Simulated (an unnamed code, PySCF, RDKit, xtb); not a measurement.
**Solving AgF, step by step**

Task: start from the formula AgF, draw up candidate structures, narrow them down in stages, and characterise the one that lies lowest at 298.15 K.

Plan: many cheap relaxations first (GFN2-xTB), then density-functional screening, relaxation at B3LYP-D3(BJ)/def2-SVP, vibrations and a final energy. The numbers are computed, not measured.

3 further runs of the same task are left out: 3 set aside as unsound or not needed.

## (1) Possible bonding patterns

A program enumerates the bonding patterns with one Lewis structure each (two rings at most, one unusual centre or charged pair), with their diastereomers. O–O, O–halogen and N–halogen bonds and N–N–N chains are not drawn. That gives 1 candidate.

```csv
label,SMILES,spin
c358,[F][Ag],singlet
```

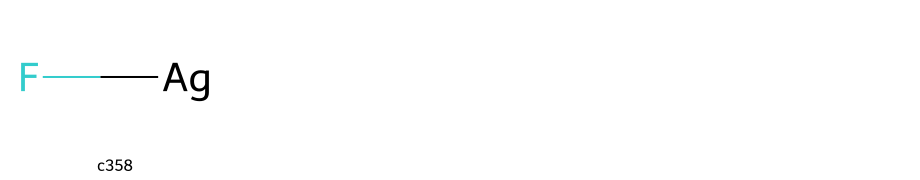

Structural formulas of the candidates.

Candidates are built by distance geometry, with a force field where one applies, in up to four conformers (letters a to d). 2 starts with atoms placed at random are added, to find patterns that the rules miss.

## (2) Search with GFN2-xTB

All 3 starts are relaxed the same way. One of them, c618 (atoms placed at random), in full:

start.xyz

```xyz
2
c618
Ag     0.764300     0.886650    -0.919070
F     -0.698190    -0.362450     0.806260
```

Run with:

```console
$ xtb start.xyz --gfn 2 --opt
```

Output (excerpt; [...] marks lines left out):

```text
* xtb version 6.7.1
[...]
          :  # basis functions                  14          :
[...]
          :  # electrons                        18          :
[...]
          :  Hamiltonian                  GFN2-xTB          :
[...]
          :  net charge                          0          :
          :  unpaired electrons                  0          :
[...]
   *** convergence criteria satisfied after 12 iterations ***
[...]
   *** GEOMETRY OPTIMIZATION CONVERGED AFTER 5 ITERATIONS ***
[...]
   *** convergence criteria satisfied after 3 iterations ***
[...]
         ::                     SUMMARY                     ::
         :::::::::::::::::::::::::::::::::::::::::::::::::::::
         :: total energy              -8.632475050705 Eh    ::
         :: gradient norm              0.000854088773 Eh/a0 ::
         :: HOMO-LUMO gap              3.796744825669 eV    ::
         ::.................................................::
         :: SCC energy                -8.633723447577 Eh    ::
         :: -> isotropic ES            0.038244376117 Eh    ::
         :: -> anisotropic ES          0.004962774126 Eh    ::
         :: -> anisotropic XC         -0.007665813254 Eh    ::
         :: -> dispersion             -0.000432600326 Eh    ::
         :: repulsion energy           0.001248396872 Eh    ::
         :: add. restraining           0.000000000000 Eh    ::
         :: total charge               0.000000000000 e     ::
         :::::::::::::::::::::::::::::::::::::::::::::::::::::
[...]
         9        2.0000           -0.3953507             -10.7580 (HOMO)
        10                         -0.2558229              -6.9613 (LUMO)
[...]
     #   Z          covCN         q      C6AA      α(0)
     1  47 Ag       0.687     0.406   255.314    33.918
     2   9 F        0.687    -0.406    13.618     4.357
[...]
     #   Z sym  total        # sym  WBO       # sym  WBO       # sym  WBO
 ---------------------------------------------------------------------------
     1  47 Ag   1.011 --     2 F    1.011
     2   9 F    1.011 --     1 Ag   1.011
 ---------------------------------------------------------------------------
[...]
molecular dipole:
                 x           y           z       tot (Debye)
 q only:        0.855       0.731      -1.009
   full:        1.414       1.208      -1.668       6.350
molecular quadrupole (traceless):
[...]
          | TOTAL ENERGY               -8.632475050705 Eh   |
          | GRADIENT NORM               0.000854088773 Eh/α |
          | HOMO-LUMO GAP               3.796744825669 eV   |
           -------------------------------------------------
[...]
```

## (3) Distinct minima at GFN2-xTB

3 of the 3 relaxations converged; 2 ended on a minimum already found. 1 distinct structure remains:

```csv
label,start,SMILES after,spin,energy (kcal/mol)
c358a,drawn and random,[F][Ag],singlet,0.0
```

## (4) Second filter: single points

A choice of the minima (the low ones first, few conformers of a pattern, up to a cap) and the lowest that fell apart get a single point at r2SCAN-D4/def2-SVP on the tight-binding geometry, and one at HF/STO-3G for comparison. The lowest singlets are also tried as triplets at the same geometry (label ending in t). The first, c358a:

input.yaml

```yaml
crystal:
  periodic: [false, false, false]
  atoms:
    - symbol: Ag
      position_ang: [-3.417948, -3.014354, 0.533122]
    - symbol: F
      position_ang: [-4.264684, -2.467339, -1.161327]
basis:
  gaussian:
    orbitals: def2-SVP
scf:
  lower_state_search: off
hamiltonian:
  xc: r2scan
  dispersion: d4
```

Run with:

```console
$ dft run input.yaml --threads 1 --pin off --max-ram 2610MiB --events-out events.jsonl --progress --plain --runs-dir runs
```

Output (excerpt; [...] marks lines left out):

```text
Warning: RAYON_NUM_THREADS=1 ignored (pool sized by the plan → 1); use --threads N
Functional definition: r2SCAN
  name "r2SCAN"
[...]
430 factors; their error is unknown
[...]
mean field -6713.12226827 eV, -246.7026930413 hartree, gradient 4.2e-6 eV, S^2 0.000000; 0 other end points of the search recorded, 0 dependent functions left out
reference -6713.12228242 eV, -246.7026935613 hartree; 14, 14 occupied and 31, 31 virtual orbitals, 430 factors
Total energy: -6713.12574188 eV, -246.7028206939 hartree
Checks for a lower state left out: stability, starts, cluster_reference, orbital_swaps, neighbouring_geometries, increment
```

Wall time 3 s (1 thread of AMD EPYC (Zen 3), shared host).

Relative energies in kcal/mol, each column from its lowest structure that stays in one piece:

| label | SMILES | spin | GFN2-xTB | HF/STO-3G | r2SCAN-D4/def2-SVP |
| --- | --- | --- | --- | --- | --- |
| c358a | [F][Ag] | singlet | 0.0 | 0.0 | 0.0 |
| c358at | [F][Ag] | triplet | – | – | 55.1 |

## (5) Third filter: density-functional geometries

2 candidates are relaxed at B3LYP-D3(BJ)/def2-SVP (chosen among the lowest in one piece, with other spins of them). The first, c358a:

input.yaml

```yaml
crystal:
  periodic: [false, false, false]
  atoms:
    - {symbol: Ag, position_ang: [-3.417948, -3.014354, 0.533122]}
    - {symbol: F, position_ang: [-4.264684, -2.467339, -1.161327]}
basis:
  gaussian:
    orbitals: def2-SVP
hamiltonian:
  xc: {name: B3LYP}
  dispersion: d3bj
scf:
  lower_state_search: off
relax:
  f_tol: 0.003
```

Run with:

```console
$ dft run input.yaml --threads 1 --pin off --max-ram 2610MiB --events-out events.jsonl --progress --plain --runs-dir runs
```

Output (excerpt; [...] marks lines left out):

```text
Warning: RAYON_NUM_THREADS=1 ignored (pool sized by the plan → 1); use --threads N
[...]
Functional definition: B3LYP
  name "B3LYP"
[...]
513 factors; integrals over basis functions are off by at most 3.3e-4 eV
[...]
mean field -6714.37878376 eV, -246.7488691338 hartree, gradient 7.8e-6 eV, S^2 0.000000; 0 other end points of the search recorded, 0 dependent functions left out
[...]
reference -6714.37897333 eV, -246.7488761005 hartree; 14, 14 occupied and 31, 31 virtual orbitals, 513 factors
relax step   1: F+E_penalty+E_count = -6714.40382602 eV  Δ(F+E_penalty+E_count) = +0.000e0 eV  max|allowed force component| = 1.177e-1 eV/Å  Δτ_max = 0.0000 Å  (14 SCF iters, accepted)
[...]
relax step   2: F+E_penalty+E_count = -6714.40433980 eV  Δ(F+E_penalty+E_count) = -5.138e-4 eV  max|allowed force component| = 3.026e-2 eV/Å  Δτ_max = 0.0030 Å  (21 SCF iters, accepted)
[...]
relax step   3: F+E_penalty+E_count = -6714.40437696 eV  Δ(F+E_penalty+E_count) = -3.716e-5 eV  max|allowed force component| = 2.349e-4 eV/Å  Δτ_max = 0.0010 Å  (15 SCF iters, accepted)
Total energy: -6714.40456653 eV, -246.7498166332 hartree
Atom 0 at    -3.416212    -3.015476     0.536596 Å, force     0.000117    -0.000076     0.000235 eV/Å
Atom 1 at    -4.266420    -2.466217    -1.164801 Å, force    -0.000117     0.000076    -0.000235 eV/Å
Dipole moment:     0.455219    -0.294084     0.910962 e Å
Checks for a lower state left out: stability, starts, cluster_reference, orbital_swaps, neighbouring_geometries, increment
```

Wall time 6.7 s (1 thread of AMD EPYC (Zen 3), shared host).

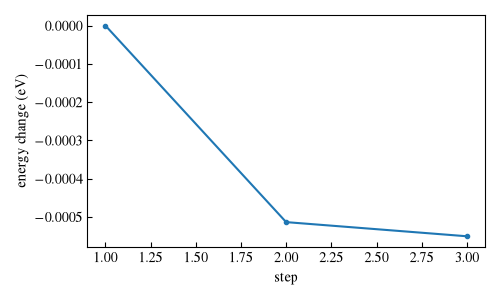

Energy along the run, all evaluated steps.

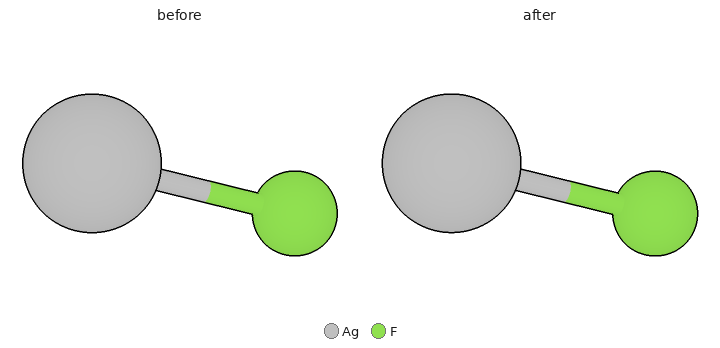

Before and after, at one scale.

After the run. Bond lengths: Ag1–F2 1.980 Å.

## (6) The relaxed candidates

```csv
label,spin,r2SCAN-D4/def2-SVP (kcal/mol),"B3LYP-D3(BJ)/def2-SVP, relaxed (kcal/mol)",time
c358a,singlet,0.0,0.0,6.7 s
c358at,triplet,55.1,59.1,38 s
```

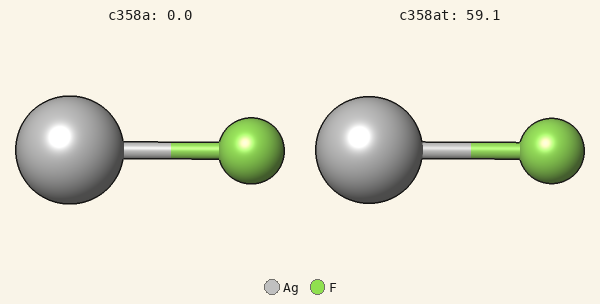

The relaxed structures, with energies at B3LYP-D3(BJ)/def2-SVP in kcal/mol.

## (7) Are they minima? Harmonic frequencies

The lowest few in one piece go on as finalists. Harmonic vibrations at B3LYP-D3(BJ)/def2-SVP test each finalist and give the zero-point energy and the thermal terms. The first, c358a:

input.yaml

```yaml
crystal:
  periodic: [false, false, false]
  atoms:
    - symbol: Ag
      position_ang: [0.000000, 0.000000, -0.989860]
    - symbol: F
      position_ang: [0.000000, 0.000000, 0.989860]
basis:
  gaussian:
    orbitals: def2-SVP
hamiltonian:
  xc: {name: B3LYP}
  dispersion: d3bj
scf:
  lower_state_search: off
phonons: {}
```

Run with:

```console
$ dft run input.yaml --threads 1 --pin off --max-ram 2610MiB --events-out events.jsonl --progress --plain --runs-dir runs
```

Output (excerpt; [...] marks lines left out):

```text
Warning: RAYON_NUM_THREADS=1 ignored (pool sized by the plan → 1); use --threads N
Functional definition: B3LYP
  name "B3LYP"
[...]
513 factors; integrals over basis functions are off by at most 3.3e-4 eV
[...]
mean field -6714.37933964 eV, -246.7488895619 hartree, gradient 8.0e-6 eV, S^2 0.000000; 0 other end points of the search recorded, 0 dependent functions left out
[...]
reference -6714.37952921 eV, -246.7488965287 hartree; 14, 14 occupied and 31, 31 virtual orbitals, 513 factors
[...]
513 factors; integrals over basis functions are off by at most 3.3e-4 eV
mean field -6714.37933964 eV, -246.7488895620 hartree, gradient 9.3e-7 eV, S^2 0.000000; 0 other end points of the search recorded, 0 dependent functions left out
[...]
reference -6714.37952922 eV, -246.7488965288 hartree; 14, 14 occupied and 31, 31 virtual orbitals, 513 factors
[...]
513 factors; integrals over basis functions are off by at most 3.3e-4 eV
[...]
mean field -6714.37929028 eV, -246.7488877480 hartree, gradient 2.3e-6 eV, S^2 0.000000; 0 other end points of the search recorded, 0 dependent functions left out
[...]
reference -6714.37947986 eV, -246.7488947149 hartree; 14, 14 occupied and 31, 31 virtual orbitals, 513 factors
[...]
513 factors; integrals over basis functions are off by at most 3.3e-4 eV
[...]
mean field -6714.37928544 eV, -246.7488875702 hartree, gradient 1.9e-6 eV, S^2 0.000000; 0 other end points of the search recorded, 0 dependent functions left out
[...]
reference -6714.37947502 eV, -246.7488945370 hartree; 14, 14 occupied and 31, 31 virtual orbitals, 513 factors
Total energy: -6714.40456652 eV, -246.7498166329 hartree
Atom 0 at     0.000000     0.000000    -0.989860 Å, force    -0.000000    -0.000000    -0.000281 eV/Å
Atom 1 at     0.000000     0.000000     0.989860 Å, force    -0.000000     0.000000     0.000281 eV/Å
Dipole moment:    -0.000000     0.000000    -1.059982 e Å
Vibrations: 528.19 cm⁻¹, zero-point energy 0.032744 eV
Checks for a lower state left out: stability, starts, cluster_reference, orbital_swaps, neighbouring_geometries, increment
```

Wall time 27 s (1 thread of AMD EPYC (Zen 3), shared host).

## (8) Zero-point energy and free-energy terms

At 298.15 K and 1 atm, ideal gas, rigid rotor and harmonic oscillator:

| label | SMILES | spin | point group | lowest mode (cm⁻¹) | zero-point (kcal/mol) | G − E (kcal/mol) |
| --- | --- | --- | --- | --- | --- | --- |
| c358a | [F][Ag] | singlet | C∞v | 528 | 0.8 | -13.8 |
| c358at | [F][Ag] | triplet | C∞v | 401 | 0.6 | -14.7 |

## (9) Last filter: a higher level

Each finalist gets a single point at CCSD(T)/def2-QZVPP.

c358a, CCSD(T)/def2-QZVPP:

input.yaml

```yaml
crystal:
  periodic: [false, false, false]
  atoms:
    - symbol: Ag
      position_ang: [0.000000, 0.000000, -0.989860]
    - symbol: F
      position_ang: [0.000000, 0.000000, 0.989860]
basis:
  gaussian: {orbitals: def2-QZVPP.json}
correlation: {method: ccsd_t, frozen_orbitals: {Ag: 0, F: 1}}
```

The basis set def2-QZVPP is read from a file made from the Basis Set Exchange's data (not shown).

Run with:

```console
$ dft run input.yaml --threads 1 --pin off --max-ram 2610MiB --events-out events.jsonl --progress --plain --runs-dir runs
```

Output (excerpt; [...] marks lines left out):

```text
Warning: RAYON_NUM_THREADS=1 ignored (pool sized by the plan → 1); use --threads N
Functional definition: HF
  name "HF"
[...]
966 factors; integrals over basis functions are off by at most 1.3e-3 eV
[...]
mean field -6683.08068005 eV, -245.5986850370 hartree, gradient 4.8e-6 eV, S^2 0.000000; 0 other end points of the search recorded, 0 dependent functions left out
1 core orbitals not correlated: weight in the atoms' cores, before any rotation towards them, 1.000 or more for the frozen orbitals, at most 0.000 for the correlated occupied ones
reference -6683.08068005 eV, -245.5986850370 hartree; 13, 13 occupied and 131, 131 virtual orbitals, 966 factors
second order -27.90312225 eV of doubles, -0.00000000 eV of singles
cycle   1  -26.16956203 eV  change     1.7e0 eV  update   1.3e-1
[...]
cycle  14  -26.87482514 eV  change    2.1e-5 eV  update   7.2e-6
perturbative correction -0.92913149 eV, -0.0341449524 hartree
Total energy: -6710.88463667 eV, -246.6204615968 hartree
```

Wall time 40 s (1 thread of AMD EPYC (Zen 3), shared host); peak memory 0.71 GiB.

## (10) c358at at CCSD(T)/def2-QZVPP

input.yaml

```yaml
crystal:
  periodic: [false, false, false]
  atoms:
    - {symbol: Ag, position_ang: [0.000000, 0.000000, -1.008957]}
    - {symbol: F, position_ang: [0.000000, 0.000000, 1.008957]}
basis:
  gaussian:
    orbitals: def2-QZVPP.json
scf:
  omitted_lower_state_checks: [cluster_reference]
magnetization:
  spin_polarized: true
  initial_magnetization: 2
correlation:
  method: ccsd_t
  frozen_orbitals: {Ag: 0, F: 1}
```

The basis set def2-QZVPP is read from a file made from the Basis Set Exchange's data (not shown).

Run with:

```console
$ dft run input.yaml --threads 1 --pin off --max-ram 2610MiB --events-out events.jsonl --progress --plain --runs-dir runs
```

Output (excerpt; [...] marks lines left out):

```text
Warning: RAYON_NUM_THREADS=1 ignored (pool sized by the plan → 1); use --threads N
Functional definition: HF
  name "HF"
[...]
966 factors; integrals over basis functions are off by at most 1.2e-3 eV
[...]
mean field -6680.37038766 eV, -245.4990836287 hartree, gradient 1.0e-6 eV, S^2 2.012097; 19 other end points of the search recorded, 0 dependent functions left out
1 core orbitals not correlated: weight in the atoms' cores, before any rotation towards them, 1.000 or more for the frozen orbitals, at most 0.000 for the correlated occupied ones
reference -6680.37038766 eV, -245.4990836287 hartree; 14, 12 occupied and 130, 132 virtual orbitals, 966 factors
second order -27.01222817 eV of doubles, -0.00000000 eV of singles
cycle   1  -25.62954560 eV  change     1.4e0 eV  update   1.4e-1
[...]
cycle  14  -26.48039863 eV  change    7.8e-6 eV  update   5.6e-6
perturbative correction -0.94278944 eV, -0.0346468728 hartree
Total energy: -6707.79357572 eV, -246.5068672020 hartree
Checks for a lower state left out: cluster_reference
```

It took 3.8 min on 1 thread of AMD EPYC (Zen 3), shared host; peak memory 1.6 GiB.

## (11) Free energies and the winner

Energies in kcal/mol from c358a; G adds the thermal terms to the CCSD(T)/def2-QZVPP energy. The columns left of the relaxed level are at the tight-binding geometries.

| label | SMILES | spin | r2SCAN-D4/def2-SVP | B3LYP-D3(BJ)/def2-SVP | HF/def2-QZVPP | MP2/def2-QZVPP | CCSD(T)/def2-QZVPP | G | share at equilibrium | T1 |
| --- | --- | --- | --- | --- | --- | --- | --- | --- | --- | --- |
| c358a | [F][Ag] | singlet | 0.0 | 0.0 | 0.0 | 0.0 | 0.0 | 0.0 | 100.0 % | 0.022 |
| c358at | [F][Ag] | triplet | 55.1 | 59.1 | 62.5 | 83.0 | 71.3 | 70.4 | < 0.1 % | 0.039 |

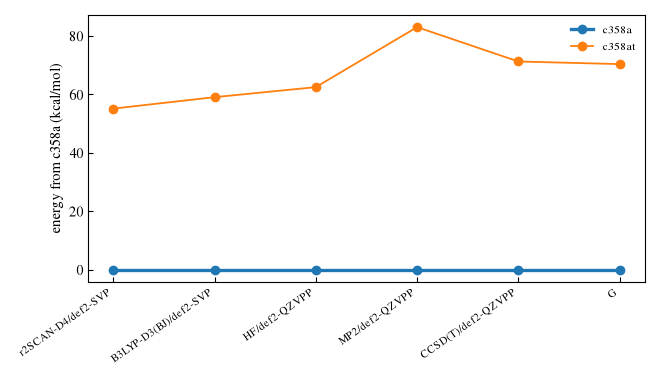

The finalists at each level, measured from c358a.

Lowest found: c358a, `[F][Ag]`, a singlet of point group C∞v. Bond lengths: Ag1–F2 1.980 Å.

```xyz
2

Ag    0.0000    0.0000   -0.9899
F     0.0000    0.0000    0.9899
```

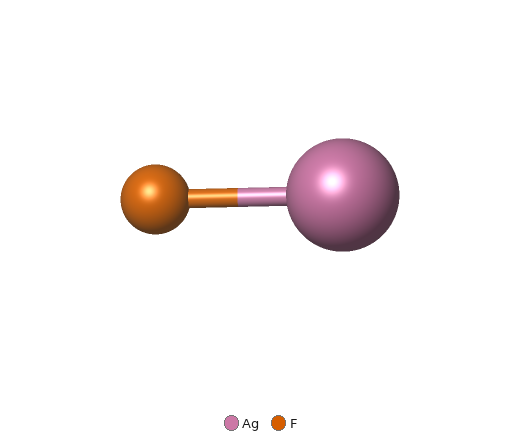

The lowest structure found, seen from a chosen angle (silver pink, fluorine orange).

## (12) Density, orbitals and dipole (PBE0/def2-TZVPD)

input.yaml

```yaml
crystal:
  periodic: [false, false, false]
  atoms:
    - {symbol: Ag, position_ang: [0.000000, 0.000000, -0.989860]}
    - {symbol: F, position_ang: [0.000000, 0.000000, 0.989860]}
basis:
  gaussian: {orbitals: def2-TZVPD}
hamiltonian: {xc: pbe0}
output: {forces: true, orbitals: {seedname: orbitals}}
```

Run with:

```console
$ dft run input.yaml --threads 1 --pin off --max-ram 2610MiB --events-out events.jsonl --progress --plain --runs-dir runs
```

Output (excerpt; [...] marks lines left out):

```text
Warning: RAYON_NUM_THREADS=1 ignored (pool sized by the plan → 1); use --threads N
Functional definition: PBE0
  name "PBE0"
[...]
583 factors; their error is unknown
[...]
mean field -6714.73309953 eV, -246.7618899981 hartree, gradient 9.6e-6 eV, S^2 0.000000; 0 other end points of the search recorded, 0 dependent functions left out
[...]
reference -6714.73312842 eV, -246.7618910598 hartree; 14, 14 occupied and 66, 66 virtual orbitals, 583 factors
Total energy: -6714.73312842 eV, -246.7618910598 hartree
Atom 0 at     0.000000     0.000000    -0.989860 Å, force    -0.000000    -0.000000    -0.158096 eV/Å
Atom 1 at     0.000000     0.000000     0.989860 Å, force     0.000000     0.000000     0.158096 eV/Å
Dipole moment:     0.000000    -0.000000    -1.222544 e Å
```

It took 4.2 s on 1 thread of AMD EPYC (Zen 3), shared host.

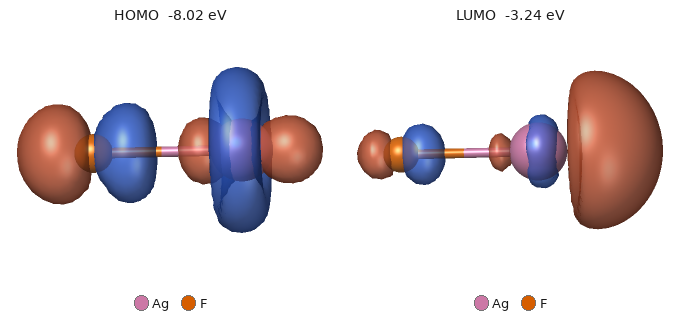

Frontier orbitals of this run, surfaces at ±0.2 Å^-3/2.

## (13) Frequencies after a tight-binding relaxation (GFN2-xTB)

start.xyz

```xyz
2
c358a
Ag     0.000000     0.000000    -0.989860
F      0.000000     0.000000     0.989860
```

Run with:

```console
$ xtb start.xyz --gfn 2 --ohess tight
```

Output (excerpt; [...] marks lines left out):

```text
* xtb version 6.7.1
[...]
          :  # basis functions                  14          :
[...]
          :  # electrons                        18          :
[...]
          :  Hamiltonian                  GFN2-xTB          :
[...]
          :  net charge                          0          :
          :  unpaired electrons                  0          :
[...]
   *** convergence criteria satisfied after 9 iterations ***
[...]
   *** GEOMETRY OPTIMIZATION CONVERGED AFTER 4 ITERATIONS ***
[...]
   *** convergence criteria satisfied after 3 iterations ***
[...]
         ::                     SUMMARY                     ::
         :::::::::::::::::::::::::::::::::::::::::::::::::::::
         :: total energy              -8.632476777939 Eh    ::
         :: gradient norm              0.000005427076 Eh/a0 ::
         :: HOMO-LUMO gap              3.792203463017 eV    ::
         ::.................................................::
         :: SCC energy                -8.633696856561 Eh    ::
         :: -> isotropic ES            0.038303123119 Eh    ::
         :: -> anisotropic ES          0.004989066303 Eh    ::
         :: -> anisotropic XC         -0.007682712557 Eh    ::
         :: -> dispersion             -0.000432682991 Eh    ::
         :: repulsion energy           0.001220078622 Eh    ::
         :: add. restraining           0.000000000000 Eh    ::
         :: total charge               0.000000000000 e     ::
         :::::::::::::::::::::::::::::::::::::::::::::::::::::
[...]
         9        2.0000           -0.3954956             -10.7620 (HOMO)
        10                         -0.2561347              -6.9698 (LUMO)
[...]
     #   Z          covCN         q      C6AA      α(0)
     1  47 Ag       0.686     0.407   255.382    33.929
     2   9 F        0.686    -0.407    13.622     4.357
[...]
molecular dipole:
                 x           y           z       tot (Debye)
 q only:       -0.000      -0.000      -1.515
   full:       -0.000      -0.000      -2.503       6.361
molecular quadrupole (traceless):
[...]
          | TOTAL ENERGY               -8.632476777939 Eh   |
          | TOTAL ENTHALPY             -8.627933070459 Eh   |
          | TOTAL FREE ENERGY          -8.654788226088 Eh   |
          | GRADIENT NORM               0.000005426911 Eh/α |
[...]
```

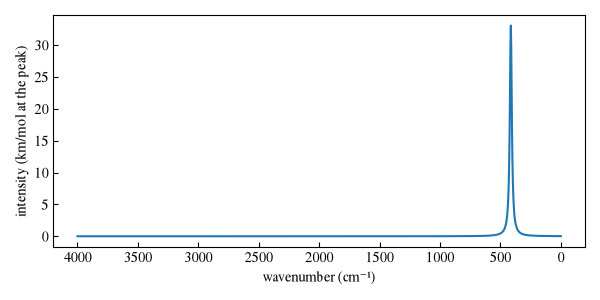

Harmonic infrared spectrum, unscaled, lines broadened by 10 cm⁻¹.

[end of part 1 of 2]
